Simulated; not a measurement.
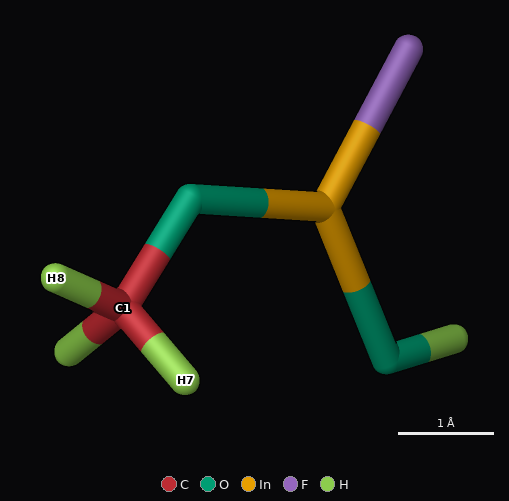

*The structure as given in the input (stick view, seen at a tilt; atoms are numbered from 1 in the order of the input). Sticks mark near contacts.*

Bond lengths as drawn: C–H 1.09 to 1.10 Å, C–O 1.41 Å, F–In 1.94 Å, H–O 0.96 Å and In–O 1.96 to 1.97 Å.

# CH₄FInO₂: single-point calculation

CH₄FInO₂, set up with UKS PBE-d3bj/def2-TZVP.

The geometry comes from this level: PBE0-D4/def2-TZVP.

### Input file
```yaml
crystal:
  periodic: [false, false, false]
  atoms:
    - {symbol: C, position_ang: [-0.713165, 0.107745, 1.570870]}
    - {symbol: O, position_ang: [-0.087301, 0.996267, 0.670552]}
    - {symbol: In, position_ang: [0.589326, 0.401894, -1.066276]}
    - {symbol: O, position_ang: [0.531703, -1.422672, -1.801509]}
    - {symbol: F, position_ang: [1.416904, 1.736412, -2.208629]}
    - {symbol: H, position_ang: [-1.637305, -0.322123, 1.166263]}
    - {symbol: H, position_ang: [-0.059496, -0.718071, 1.876242]}
    - {symbol: H, position_ang: [-0.973302, 0.678076, 2.467482]}
    - {symbol: H, position_ang: [0.932647, -1.457528, -2.674995]}
basis:
  gaussian: {orbitals: def2-TZVP}
magnetization: {spin_polarized: true, initial_magnetization: 0}
hamiltonian: {xc: {name: PBE}, dispersion: d3bj}
multiplicity: 3
output: {forces: true}
```

Run on 4 threads of Arm Neoverse V1, 23 GiB of memory available, shared host.

Run as:
```bash
dft run in.yaml --threads 4 --pin off --events-out ev --progress --plain --max-ram 10444MiB
```

### What the program printed
```
Error: YAML parse error: error: line 17 column 1: unknown field `multiplicity`, expected one of crystal, accuracy, basis, kpoints, hamiltonian, magnetization, projection, total_charge, correlation, batch, efield, external_charges, scf, relax, neb, saddle, md, ramp, phonons, dielectric, real_time, elastic, magnetic_configurations, gw, evaluate, workflow, output, checkpoint, execution
  --> <input>:17:1
   |
15 | magnetization: {spin_polarized: true, initial_magnetization: 0}
16 | hamiltonian: {xc: {name: PBE}, dispersion: d3bj}
17 | multiplicity: 3
   | ^ unknown field `multiplicity`, expected one of crystal, accuracy, basis, kpoints, hamiltonian, magnetization, projection, total_charge, correlation, batch, efield, external_charges, scf, relax, neb, saddle, md, ramp, phonons, dielectric, real_time, elastic, magnetic_configurations, gw, evaluate, workflow, output, checkpoint, execution
18 | output: {forces: true}
   |
```

### What the run reported

```tsv
quantity	value
outcome	refused by the program
```

### What went wrong

The input was spoiled on purpose: key. The program refused the input: “YAML parse error: error: line 17 column 1: unknown field `multiplicity`, expected one of crystal, accuracy, basis, kpoints, hamiltonian, magnetization, projection, total_charge, correlation, batch, efield, external_charges, scf, relax, neb, saddle, md, ramp, phonons, dielectric, real_time, elastic, …”

Time and hardware: the run behind this (9 atoms in its input) lasted 0.05 s of wall time on 4 threads of Arm Neoverse V1. The machine was shared, so the time is rough. The program was a development build.
